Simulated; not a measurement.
**ZrN/AlN/Zr: conductance against the thickness of the layer**

How fast does the current through ZrN/AlN/Zr fall with each added layer? The lower electrode is ZrN rock salt(111), the upper one Zr hcp(0001); the barrier is AlN wurtzite(0001) (whole bilayers). In the first transport cell, after relaxation, the nearest pair of electrode and barrier is Zr–N at 2.17 Å, along the normal, at the lower face and Zr–N at 2.87 Å, along the normal, at the upper one. All share a net of side 3.253 Å, which strains the lower electrode by +0.0 %, the upper one by +0.7 % and the barrier by +3.9 %, against typed lattice constants near PBE's. The first steps treat the bulk electrodes alone.

Method: PBE DFT, plane waves, PAW files, in the first sound run; inputs show where later runs differ.

## 1. Starting point

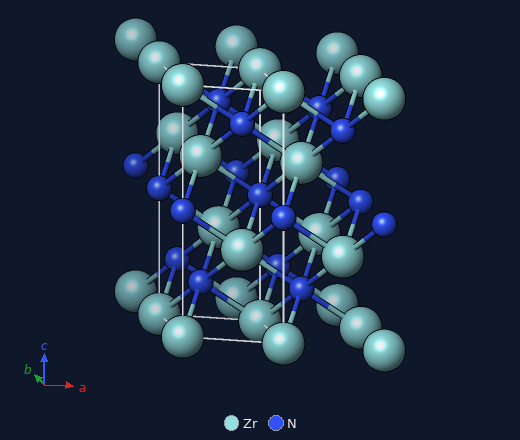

The cell as given, slightly off an axis (zirconium light teal, nitrogen blue). 2×2×1 cells are drawn. Bonds to atoms that aren't drawn are left out. Some periodic images of atoms are drawn too.

## 2. The strained electrode, 6 atoms, electrode ZrN rock salt(111)

The electrode is held to the junction's net and relaxed along the normal; its spacing is used for the ideal lead layers.

The input, input.yaml:

```yaml
crystal:
  lattice:
    - [3.253, 0.0, 0.0]
    - [-1.6265, 2.8171806385, 0.0]
    - [0.0, 0.0, 7.9669042219]
  atoms:
    - { symbol: Zr, position: [0.0, 0.0, 0.0] }
    - { symbol: "N", position: [0.3333333333, 0.6666666667, 0.1666666667] }
    - { symbol: Zr, position: [0.6666666667, 0.3333333333, 0.3333333333] }
    - { symbol: "N", position: [0.0, 0.0, 0.5] }
    - { symbol: Zr, position: [0.3333333333, 0.6666666667, 0.6666666667] }
    - { symbol: "N", position: [0.6666666667, 0.3333333333, 0.8333333333] }
kpoints:
  mp_grid: { grid: [12, 12, 4] }
scf:
  occupations: { method: fermi_dirac, width: 0.1 }
  max_iter: 150
hamiltonian:
  xc: pbe
relax:
  f_tol: 0.01
  max_steps: 40
  cell: { fix: [a, b, angles] }
```

Started as:

```
$ dft run input.yaml --threads 4 --pin off --max-ram 12288MiB --backend cpu --events-out ev --progress --plain --runs-dir out
```

Then come: the strained electrode, 2 atoms, electrode Zr hcp(0001); relaxing the interfaces; transmission over a wide range of energy; conductance, atomic planes in the barrier 4, gap between the electrodes 7.45 Å; conductance on a fine mesh, 34 atoms; conductance on a fine mesh, atomic planes in the barrier 12, gap between the electrodes 17.23 Å; conductance on a fine mesh, atomic planes in the barrier 16, gap between the electrodes 22.12 Å; the series together; decay with thickness; the same cell, other settings, 34 atoms; A repeat with changed settings, 30 atoms. Settings of the main run: atomic planes in the barrier 8, cutoff 420 eV, 12×12×1 k-mesh, Fermi-Dirac occupations, smearing width 0.1 eV, left electrode ZrN rock salt(111), right electrode Zr hcp(0001), barrier AlN wurtzite(0001), barrier faces whole bilayers, net side 3.253 Å, left strain 0.0001, right strain 0.0071, barrier strain 0.0393, gap between the electrodes 12.34 Å, lead length (18.36, 25.74) Å, alignment non-magnetic, PAW set soft 2.

**Question.** What will these runs give for the decay constant β?

A fit of ln G against d gives β = 0.51 Å⁻¹, and step by step the slopes are 0.54, 0.49 and 0.50 Å⁻¹. They agree within a fifth, so G falls as one exponential, by a factor of ten every 4.5 Å. At the Fermi level the layers of the barrier in the wide-window run (8 planes) hold from 0.0083 to 0.18 states an eV and atom. A semilocal functional narrows gaps, which tends to make the decay too slow.

```
1/G at 7.45 Å gap : 0.0279 Ω um²
1/G at 22.1 Å gap : 48.0 Ω um²
decay constant β  : 0.51 Å⁻¹
```

The program's largest error estimate on these conductances is 119 %, from the mesh across the current, in the run that gave 2.1e10 S/m², so that value may be off by a large factor, and what is derived from it shares the doubt. In 4 of these 4 runs a lead's potential steps by more than 25 meV, which the program flags as too much. No spin-orbit coupling, phonons, disorder or image charges enter; the interfaces are ordered, one cell wide and lattice-matched by strain. Semilocal gaps are too small, which can bring a band edge of the barrier nearer to the Fermi level than it is.

Wall times in the study that this comes from, which may hold more runs than are used here (PBE, cutoff 420 eV), all on 4 threads of Intel Xeon Platinum 8375C at 2.90GHz (Ice Lake), shared host:

| run | formula | atoms | k-mesh | wall time |
| --- | --- | --- | --- | --- |
| cell relaxation | ZrN | 6 | 12×12×4 | 7.7 s |
| cell relaxation | Zr | 2 | 12×12×6 | 3.4 s |
| relaxation of atoms | Zr3Al2N3 | 16 | 8×8×1 | 37 s |
| SCF, transmission and DOS | Zr19Al4N11 | 34 | 12×12×1 | 2.5 min |
| SCF and transmission | Zr19Al2N9 | 30 | 12×12×1 | 4.5 min |
| SCF and transmission | Zr19Al4N11 | 34 | 12×12×1 | 5.2 min |
| SCF and transmission | Zr19Al6N13 | 38 | 12×12×1 | 5.9 min |
| SCF and transmission | Zr19Al8N15 | 42 | 12×12×1 | 6.4 min |
| SCF, transmission and DOS (altered settings) | Zr19Al4N11 | 34 | 12×12×1 | 3.2 min |
| SCF and transmission (stopped at its time limit) | Zr19Al2N9 | 30 | 12×12×1 | 10 min |

[Logs are printed without paths, hosts, clocks, repeated set-up lines and the standing remarks that a program may print on its own settings, such as how far it seeks lower states.]

[Hosts, paths, dates, database ids (printed as entryN), source tags and the programs' standing remarks are cut or masked in the printed files.]
